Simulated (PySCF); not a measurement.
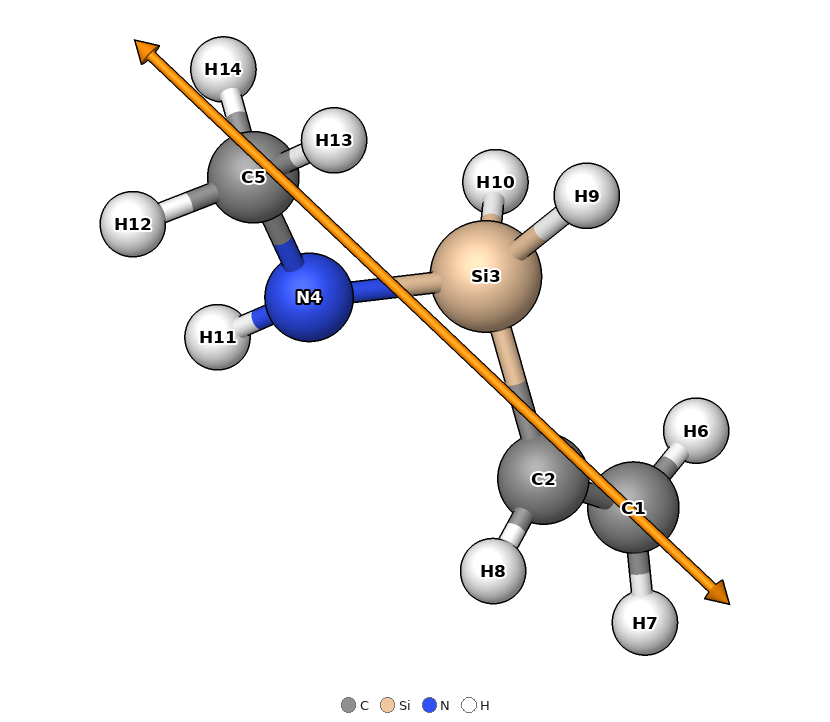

The double arrow shows the direction of the transition dipole to excited singlet state 4 (its length means nothing). Geometry: a distorted geometry made from a computed GFN2-xTB structure, not a minimum. Method: TDDFT ωB97X-D/def2-SVPD, vertical, gas phase, core orbitals frozen in the response (PySCF 2.14.0).

**Where does the transition lie, and how strong is it?**

6.85 eV (181 nm), oscillator strength 0.021, of mixed character, with the largest part HOMO → LUMO+3 (weight 0.41); transition dipole 0.90 D.

Time and hardware: the TDDFT wB97X-D/def2-SVPD run behind this (14 atoms in its input) took 41 s (wall time) on one thread (processor not recorded).
